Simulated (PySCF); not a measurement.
C$_{2}$H$_{4}$O (SMILES C[C]O)

The calculation's input:

```
{"job": {"kind": "nmr", "xc": "PBE0", "basis": "pcSseg-1"}, "charge": 0, "multiplicity": 1}
C      0.492138    -0.956745     0.063590
C     -0.656142    -0.013766     0.056561
O      1.624058    -0.349061    -0.081384
H     -1.340906    -0.311208    -0.755286
H     -0.383625     1.062325    -0.058591
H     -1.230404    -0.154184     0.987335
H      1.533141     0.632253    -0.170109
```

Run with:

```sh
OMP_NUM_THREADS=1 python cluster_run.py task.json out
```

Geometry: PBE0-D3(BJ)/def2-SVP.

These are results of PBE0/pcSseg-1, SCF density, gas phase, non-relativistic in PySCF 2.14.0, not measurements.

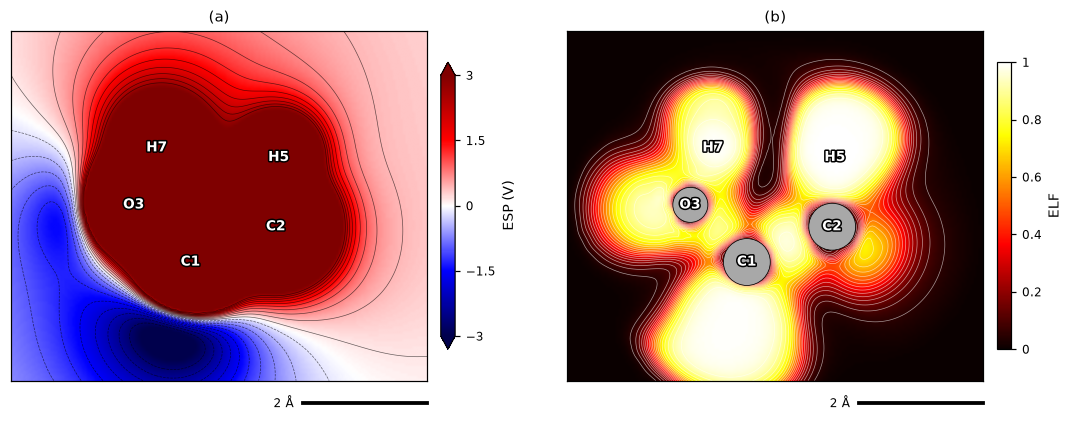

Figure 1. (a) electrostatic potential; (b) ELF on the plane of atoms C1, O3 and H7. Grey discs cover the atomic cores in the ELF map.

> Describe what can be read from this map.

The plane passes through C, O and H nuclei.
C–O (1.29 Å): the ELF peaks at about 0.90 between the atoms (a polar covalent bond).
C–C (1.49 Å): the ELF peaks at about 0.95 between the atoms: a shared electron pair.
O–H (0.99 Å): the ELF climbs to about 1 towards the hydrogen, as it does in any bond to H: a covalent bond by its length.
C–H (1.12 Å): the ELF climbs to about 1 towards the hydrogen (a covalent bond by its length).
The ELF also peaks beside C1 and O3, away from the bonds: lone-pair regions.
In this plane, outside the dense part of the molecule, the potential is most negative (−3.4 V) near C1.

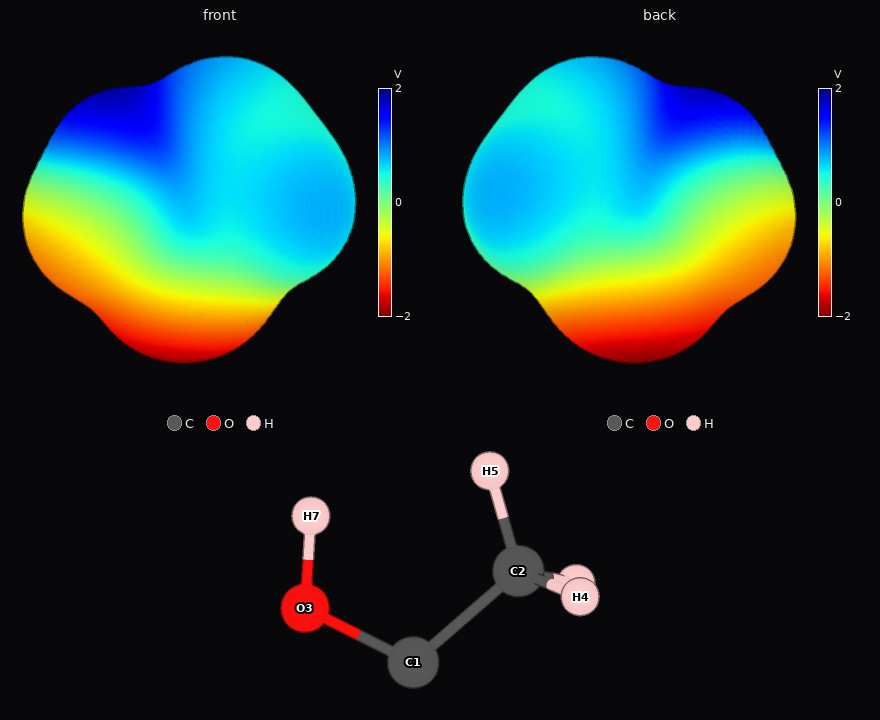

Figure 2. The molecular electrostatic potential painted on the density surface at 0.001 e/bohr³, seen from the front and from behind; red is negative and blue positive. The bare structure is drawn below in the same view.

> Which sites attract a positive test charge, and which a negative one?

A positive charge is drawn to the negative regions and a negative charge to the positive ones. The most negative region (about −1.9 V) lies over C1, the most positive (about +1.8 V) over H7.

> What dipole moment does the calculation give?

Its dipole moment is 3.21 D.

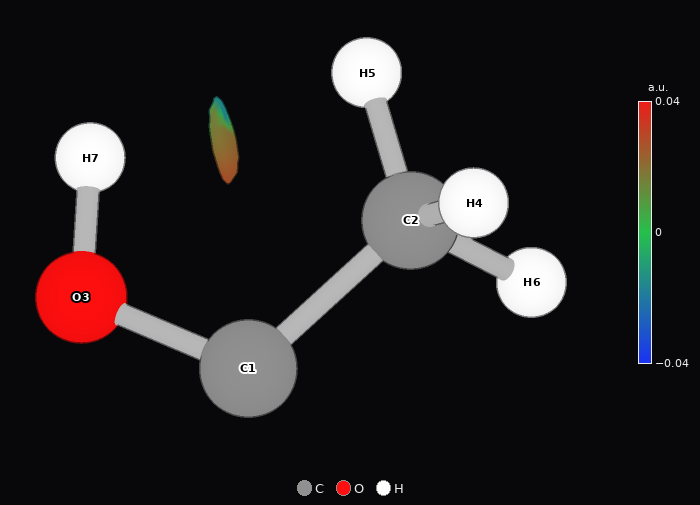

Figure 3. Non-covalent interaction (NCI) plot: the surface where the reduced density gradient is 0.5, for densities under 0.05 a.u., coloured by sign(λ₂)ρ; seen at a tilt.

> What holds or crowds the atoms apart from the covalent bonds?

Between H7 and O3 on one side and H5 and C2 on the other: a weak contact (green).

The PBE0/pcSseg-1 NMR shielding run behind this (7 atoms in its input) took 6.7 s (wall time) on one thread of Arm Neoverse N1, with a peak memory of 0.35 GiB. The host was shared with other jobs.
